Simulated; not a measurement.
# 3-layer 1T-MnSSe (AA) in a perpendicular field, part 3 of 5

Aim: how the 3-layer 1T-MnSSe (AA) screens a field along its normal, and what the field does to its bands. A positive field points along +c.

Plane-wave DFT, PBE+U-D3(BJ), built-in PAW (the session's first sound run).

So far. Step 6 (Single point, field 0.15 V/Å): The dipole is 0.0988 e·Å, 0.136 e·Å from its value without field.

### 7. Atoms held, field 0.25 V/Å

File input.yaml:

```yaml
crystal:
  lattice:
    - [3.4855086594, 0.0, 0.0]
    - [-1.7427543297, 3.0185390441, 0.0]
    - [0.0, 0.0, 31.5057120292]
  atoms:
    - { symbol: Se, position: [0.6666666667, 0.3333333333, 0.2856624853], spin: -0.22 }
    - { symbol: Mn, position: [0.0, 0.0, 0.3326553151], spin: 3.29 }
    - { symbol: S, position: [0.3333333333, 0.6666666667, 0.3724144153], spin: -0.16 }
    - { symbol: Se, position: [0.6666666667, 0.3333333333, 0.4569325145], spin: -0.24 }
    - { symbol: Mn, position: [0.0, 0.0, 0.5035751359], spin: 3.29 }
    - { symbol: S, position: [0.3333333333, 0.6666666667, 0.5432374387], spin: -0.16 }
    - { symbol: Se, position: [0.6666666667, 0.3333333333, 0.6280890097], spin: -0.24 }
    - { symbol: Mn, position: [0.0, 0.0, 0.6745788911], spin: 3.26 }
    - { symbol: S, position: [0.3333333333, 0.6666666667, 0.7143375147], spin: -0.15 }
magnetization:
  spin_polarized: true
kpoints:
  mp_grid: { grid: [18, 18, 1] }
  band_path:
    path: [[0, 0, 0], [0.5, 0, 0], [0.33333333, 0.33333333, 0], [0, 0, 0]]
    npoints: 16
hamiltonian:
  xc: pbe
  dispersion: d3bj
  hubbard: { sites: [{ species: Mn, l: d, u_eff: 2.0 }] }
scf:
  occupations: { method: fermi_dirac, width: 0.02585 }
  convergence: { dr2_threshold: 1.0e-10 }
efield:
  axis: 3
  dipole_correction: true
  ramp_position: 0.9603
  ramp_width: 0.0746
  amplitude: 0.25
output:
  write_potential: true
  write_density: true
  volumetric_format: npy
```

Launch:

```console
$ dft run input.yaml --threads 4 --pin off --max-ram 12288MiB --backend cpu --events-out ev --progress --plain --runs-dir out
```

Numbers of over 12 decimals in the logs are rounded to 6 here.

What it wrote:

```text
[...]
Crystal: 9 atoms, lattice volume = 331.476 Å³
Basis set: ecut = 420 eV, 6435 PW (Γ)
Bands: 74, of which v1, the nominal top of the filled ones, is band 56 counted from 1 (55 counted from 0)
Symmetry: 6 space group operations
k-points: 37 of 324 (time reversal used)
[...]
Starting moments: Σ|m| = 11.01 μB on 9 of 9 sites
[...]
k-point 1 ↑: bands = [... 52 lower, 1.5515, 2.0006, 2.0764, 2.1615, 2.2168, 2.2439, 2.3693, 2.6870, ... 14 higher]
  k-point 2 ↑: bands = [... 52 lower, 1.2749, 1.5295, 1.8188, 1.9386, 2.0973, 2.1849, 2.2566, 2.5684, ... 14 higher]
  k-point 36 ↓: bands = [... 52 lower, 3.8164, 3.8873, 3.9583, 4.0329, 4.0639, 4.0765, 4.1455, 4.2474, ... 14 higher]
Occupation matrices written to <dir>
[key lines of the parts left out:]
SCF converged after 33 iterations
Magnetization: 9.0198 μB (60.0099 up, 50.9901 down)
Free energy (F): -30813.443242 eV
Fermi energy:    2.228821 eV
Dipole field:    D = 0.103542 V/Å  (p = 0.189674 e·Å, saw-weighted, corrected)
```

Run time: 3.3 min. Hardware: 4 threads of Arm Neoverse V1, shared host; peak memory 2.4 GiB.

The dipole is 0.190 e·Å, 0.227 e·Å from its value without field.

### 8. Single point, field -0.25 V/Å

Edit input.yaml of step 7 so:

```diff
@@ -34,4 +34,6 @@
   ramp_width: 0.0746
-  amplitude: 0.25
+  amplitude: -0.25
 output:
+  dos: { projected: true, e_range: [-6, 5] }
+  bader: true
   write_potential: true
@@ -39 +41,2 @@
   volumetric_format: npy
+  elf: true
```

What it wrote:

```text
[...]
Crystal: 9 atoms, lattice volume = 331.476 Å³
Basis set: ecut = 420 eV, 6435 PW (Γ)
Bands: 74, of which v1, the nominal top of the filled ones, is band 56 counted from 1 (55 counted from 0)
Symmetry: 6 space group operations
k-points: 37 of 324 (time reversal used)
[...]
Starting moments: Σ|m| = 11.01 μB on 9 of 9 sites
[...]
1     Mn      1.1507     0.0017     3.4904
     2      S     -0.6973     0.0005    -0.1623
     3     Se     -0.4385     0.0011    -0.3300
     4     Mn      1.1402     0.0017     3.4957
     5      S     -0.7007     0.0005    -0.1591
     6     Se     -0.4387     0.0011    -0.3235
     7     Mn      1.1493     0.0017     3.4655
     8      S     -0.6850     0.0005    -0.1544
  estimated error of the sums over rays = 7.0e-4 e
[key lines of the parts left out:]
SCF converged after 32 iterations
Magnetization: 9.0180 μB (60.0090 up, 50.9910 down)
Free energy (F): -30813.461960 eV
Fermi energy:    2.230480 eV
Dipole field:    D = -0.144359 V/Å  (p = -0.264444 e·Å, saw-weighted, corrected)
```

It took 3.5 min on 4 threads; peak memory 2.4 GiB.

The dipole is -0.264 e·Å, -0.227 e·Å from its value without field.

### 9. Response, atoms held

This step: plane-wave DFT, PBE+U-D3(BJ), built-in PAW; response to a field along the normal, atoms held.

The dipoles give the slope, and the difference of two potentials shows where the field is screened.

This step gave:

| Property | Result |
| --- | --- |
| equivalent conductor thickness p/(ε₀AE) | 15.62 Å |
| distance between the outer atoms | 13.51 Å |

The dipole of the cell by applied field:

```tsv
applied field (V/Å)	dipole of the cell (e·Å)
-0.250	-0.264
-0.030	-0.0647
0.000	-0.0375
0.030	-0.0102
0.150	0.0988
0.250	0.190
```

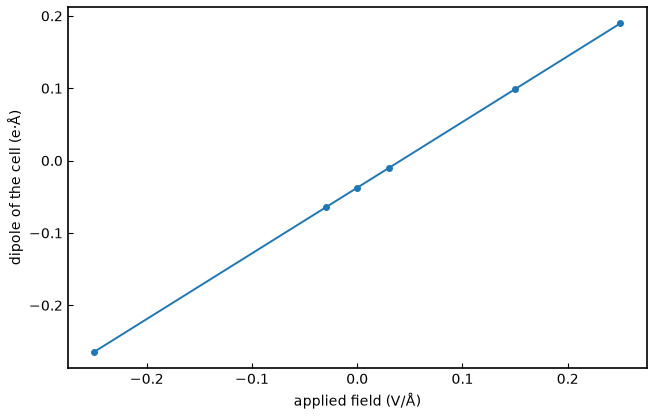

Dipole of the cell, plotted against applied field.

The total moment stays at 9.02 μB for applied field from -0.25 to 0.25 V/Å.

Local field over the applied field, running mean. From the potentials at -0.03 and 0.03 V/Å; running mean over 2.5 Å. Local field over applied field against z:

```tsv
z (Å)	local field over applied field
5.0	0.995
7.5	0.628
10.0	0.00960
12.5	0.0118
15.0	0.00243
17.5	0.00753
20.0	0.0104
22.5	0.160
25.0	0.927
```

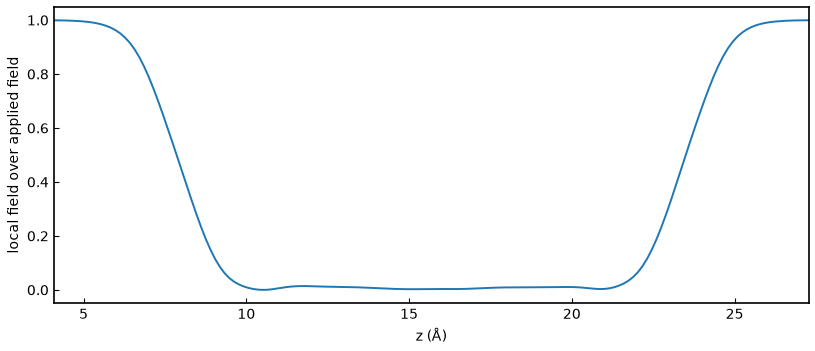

Local field over applied field against z.

Electrons, planar mean, per unit field. Induced electron density against z:

```tsv
z (Å)	induced electron density (e/Å³ per V/Å)
6	1.9e-4
8	0.00352
10	-4.9e-4
12	-1.1e-4
14	7.5e-6
16	5.1e-6
18	-9.4e-5
20	-2.1e-5
22	-5.7e-4
24	-0.00221
26	-4.0e-5
```

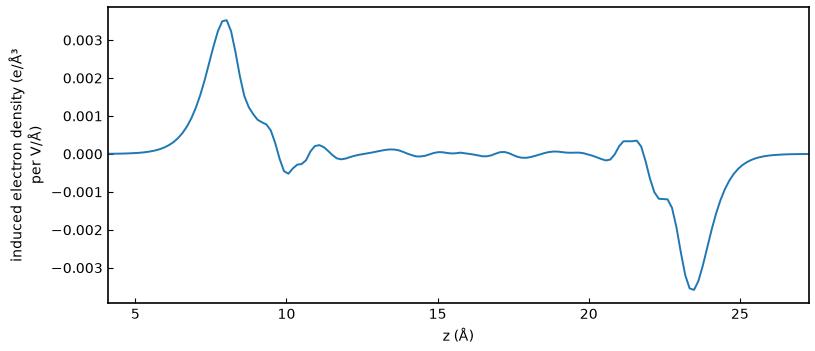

Induced electron density, plotted against z.

By hand: between -0.03 and 0.03 V/Å the dipole changes by 0.05449 e·Å, a slope of 0.9082 e·Å²/V. A perfect conductor of thickness t has p = ε₀AEt, so t = 180.95 × 0.9082 / 10.521 = 15.62 Å (e/ε₀ = 180.95 V·Å, A in Å²).

The induced dipole is that of a conductor 15.62 Å thick.

(Part 3 of 5 ends here.)

[Logs are printed without paths, hosts, clocks, repeated set-up lines and the standing remarks that a program may print on its own settings, such as how far it seeks lower states.]

[Hosts, paths, dates, database ids (printed as entryN), source tags and the programs' standing remarks are cut or masked in the printed files.]

[Maps of the electrostatic potential energy from the program leave out the sawtooth potential of an applied field or a dipole correction, so their vacuum need not be flat; planar profiles and work functions include it.]
